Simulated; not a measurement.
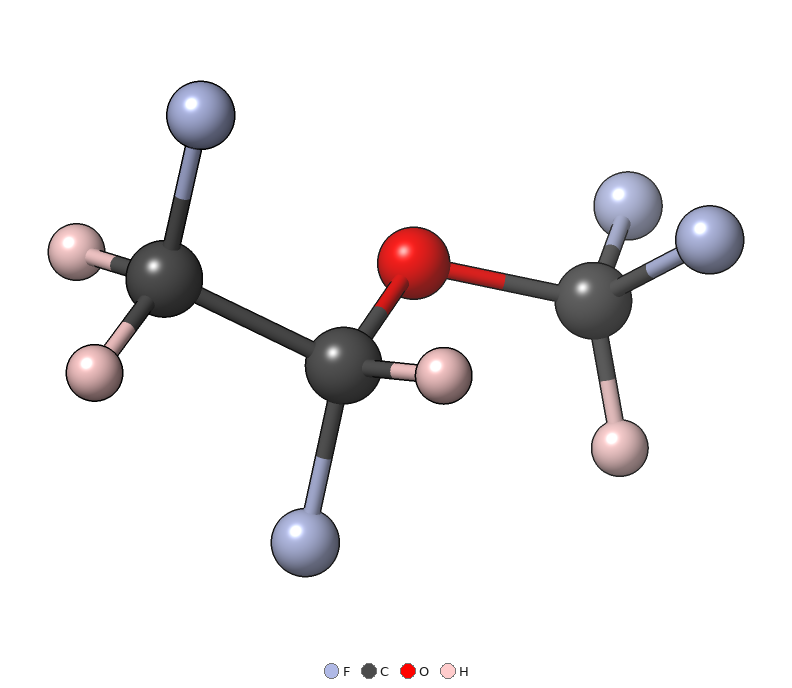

Rendered structure (ball-and-stick style).

Description:

The molecule is C₃H₄F₄O. Its SMILES string is `FC[C@@H](F)OC(F)F`. It has no ring. Among its groups: ether, C–F bond. This geometry has C1 symmetry. Coordination: 3 C tetrahedral; 1 O bent.

More results for the same structure follow; atom numbers are the same in all pictures, views and colours differ. The computed structure is the end point of a PBE0-D4/def2-TZVP optimisation.

## Geometry

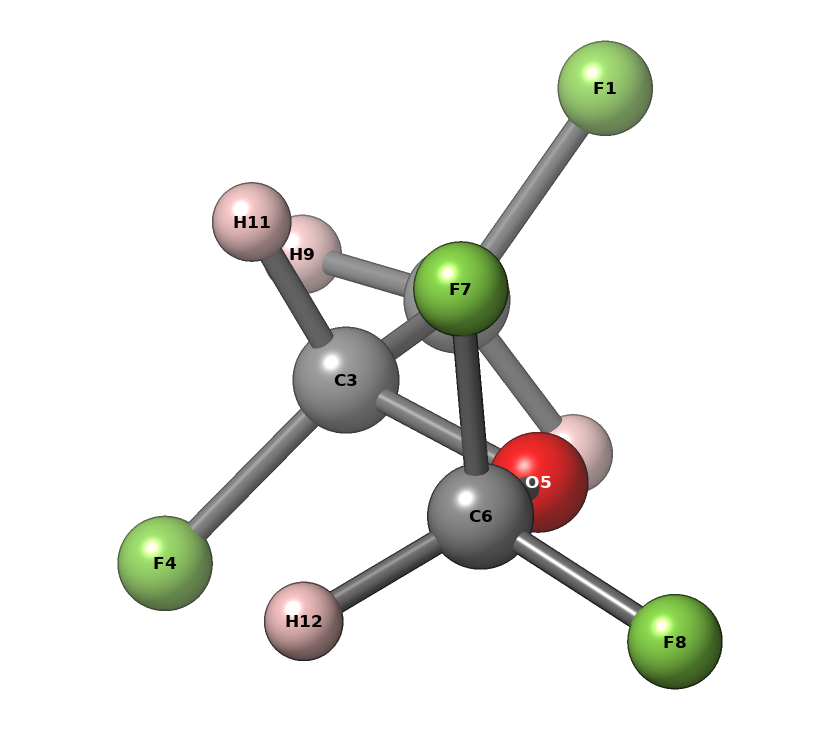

O5 lies behind C6. The molecule seen a little off the C6–O5 bond, C6 in front. Atoms fade into the background with distance from the viewer.

What is the torsion angle F7–C6–O5–C3? The sign is positive where the front bond must turn clockwise to cover the back bond.

Answer. −70°, synclinal (gauche).

## Charges

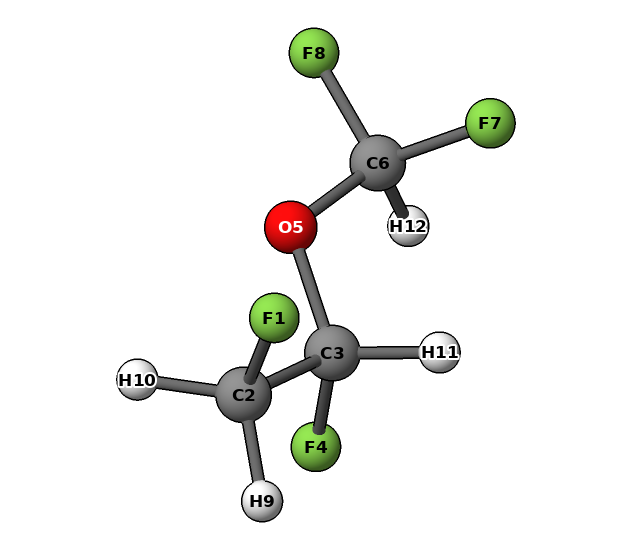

The questions are on Mulliken charges. Properties computed with RKS ωB97M-V/def2-TZVPP.

Give the Mulliken charges atom by atom.

```json
{"atom": "F1", "value (e)": "−0.21"}
{"atom": "C2", "value (e)": "0.05"}
{"atom": "C3", "value (e)": "0.18"}
{"atom": "F4", "value (e)": "−0.21"}
{"atom": "O5", "value (e)": "−0.23"}
{"atom": "C6", "value (e)": "0.34"}
{"atom": "F7", "value (e)": "−0.18"}
{"atom": "F8", "value (e)": "−0.17"}
{"atom": "H9", "value (e)": "0.10"}
{"atom": "H10", "value (e)": "0.11"}
{"atom": "H11", "value (e)": "0.12"}
{"atom": "H12", "value (e)": "0.11"}
```

## Vibrations

Harmonic vibrations computed with RKS PBE0-D4/def2-TZVP at a stationary point of the same level.

How many vibrational modes are there, and where do they lie?

Answer. 30 modes: 41, 70, 115, 187, 230, 394, 446, 485, 573, 582, 710, 949, 1063, 1104, 1120, 1131, 1171, 1193, 1211, 1276, 1346, 1374, 1403, 1426, 1467, 1493, 3074, 3083, 3101, 3138 cm⁻¹.

## Dipole moment

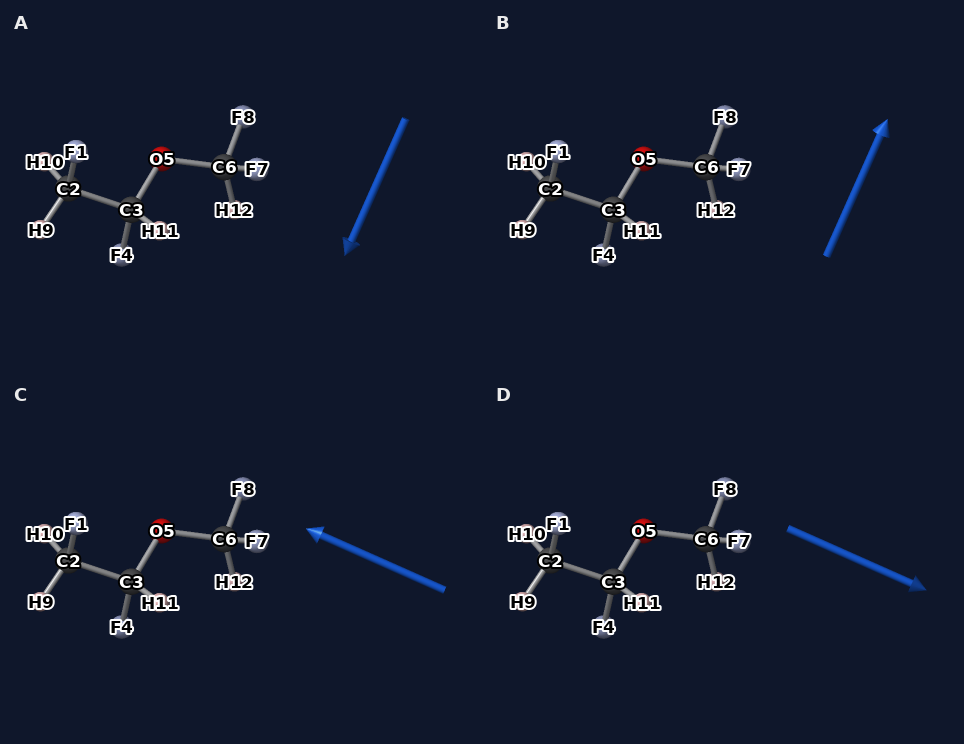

The same molecule four times, each with an arrow. Properties computed with RKS B3LYP-D4/def2-TZVPP.

Which arrow points along the dipole moment, from the negative to the positive end?

Answer. A. The dipole moment is 2.20 D; it points from the side of F8 to the side of F4, H9 (the outermost atoms at the two ends).

Mulliken values depend strongly on the basis set and can even reverse the polarity of a bond.

Wall times with 12 atoms in the input: B3LYP-D4/def2-TZVPP single point, 9 s; wB97M-V/def2-TZVPP single point, 20 s; PBE0-D4/def2-TZVP relaxation, 66 s; PBE0-D4/def2-TZVP vibrational analysis, 5.9 min. They ran on 4 threads of Arm Neoverse V1. Launch command: `dft run in.yaml --threads 4 --pin off --events-out ev --progress --plain --max-ram 11315MiB`. The times give a sense of scale, and aren't a controlled comparison. The hosts were shared, so the times are rough. The program was a development build.
